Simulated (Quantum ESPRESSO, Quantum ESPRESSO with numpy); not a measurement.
# CdF2 (invented, CdI2 type): Seebeck coefficient, 900 K against p-type doping, fitted and tested on a withheld row

System: CdF2 (invented, CdI2 type), 1 Cd and 2 F in the cell, space group P-3m1. Cell as run: a = 3.547, b = 3.547, c = 4.636 Å, angles 90.0, 90.0, 120.0°, 3 atoms. From the study “Carriers in CdF2 (invented, CdI2 type)”.

Method: DFT PBE, scalar-relativistic, plane waves, GBRV ultrasoft pseudopotentials (Quantum ESPRESSO 7.5). Settings shared by all rows: cutoff 45 Ry. Semilocal functionals usually give gaps that are too small, and light masses that are too light along with them. Spin–orbit coupling is left out, which can shift and split bands of the heavier elements. The structure was built on a prototype and is not known to exist; its stability against other structures was not tested.

Mean of the diagonal.

The table, with one value held back:

| p-type doping (cm⁻³) | Seebeck coefficient, 900 K (μV/K) |
| --- | --- |
| 1.000e17 | 1160.1 |
| 1.000e18 | ? |
| 3.000e18 | 867.0 |
| 1.000e19 | 763.3 |
| 3.000e19 | 668.6 |
| 1.000e20 | 564.9 |
| 3.000e20 | 470.2 |
| 1.000e21 | 366.5 |

**Question.** Fit the rows given and predict the Seebeck coefficient, 900 K at p-type doping = 1.000e18 cm⁻³.

**Law.** For a non-degenerate semiconductor the Seebeck coefficient moves by (k/e) ln 10 = 198 μV/K for each decade of carriers, a straight line in log10 n. Only rows with |S| over 200 μV/K (a picked bound, near the onset of degeneracy) and past any maximum of |S| are used. In symbols, S = c0 + c1 log10 n, with Seebeck coefficient, 900 K in μV/K.

**Fit.** Least squares on 7 rows: the means are 19.3473 for log10 n and 694.371 for the value; the sums about the means are Sxx = 10.8383 and Sxy = -2150.35. So c1 = Sxy/Sxx = -198.402 and c0 = 694.371 − c1 × 19.3473 = 4532.92.

| p-type doping (cm⁻³) | log10 n | computed | fit | computed − fit |
| --- | --- | --- | --- | --- |
| 1.000e17 | 17 | 1160.1 | 1160.09 | 0.01 |
| 3.000e18 | 18.477 | 867.0 | 867.05 | -0.05 |
| 1.000e19 | 19 | 763.3 | 763.28 | 0.02 |
| 3.000e19 | 19.477 | 668.6 | 668.64 | -0.04 |
| 1.000e20 | 20 | 564.9 | 564.88 | 0.02 |
| 3.000e20 | 20.477 | 470.2 | 470.24 | -0.04 |
| 1.000e21 | 21 | 366.5 | 366.48 | 0.02 |

The slope is -198 μV/K a decade, 100 % of the non-degenerate 198.

**Prediction.** At p-type doping = 1.000e18 cm⁻³, log10 n = 18, so the law predicts 961.68 μV/K. The computed value is 961.7 μV/K, within one unit of its last digit of the prediction. The row lies between fitted rows, so this is an interpolation. The miss is of the size of the rounding of the printed values.

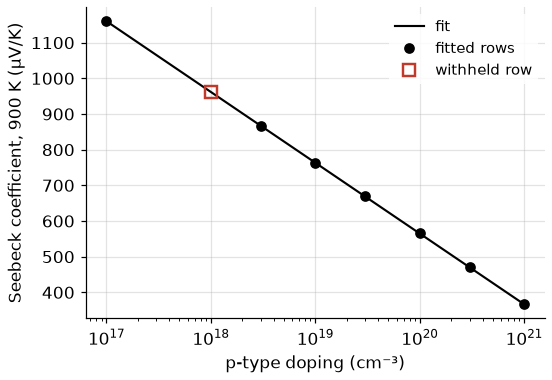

The rows, the fitted law and the withheld row.

Wall times in the study that this comes from, which may hold more runs than are used here (Quantum ESPRESSO's pw.x, PBE, CdF2, 3 atoms, cutoff 45 Ry), all on 4 MPI ranks of Arm Neoverse V2, shared host:

| run | k-mesh | dense mesh | runs | wall time |
| --- | --- | --- | --- | --- |
| SCF | 6×6×4 | – | 1 | 2.8 s |
| cell relaxation | 9×9×4 | – | 1 | 73 s |
| SCF | 9×9×4 | – | 1 | 6.2 s |
| states at fixed density | 18×18×10 | 18×18×10 | 1 | 34 s |
| bands at fixed density | – | – | 2 | 8.3 to 16 s each |

Each time is that of one step. Some steps read the files of earlier runs, which need not all be listed here.

[Hosts, paths, dates, database ids (printed as entryN), source tags and the programs' standing remarks are cut or masked in the printed files.]
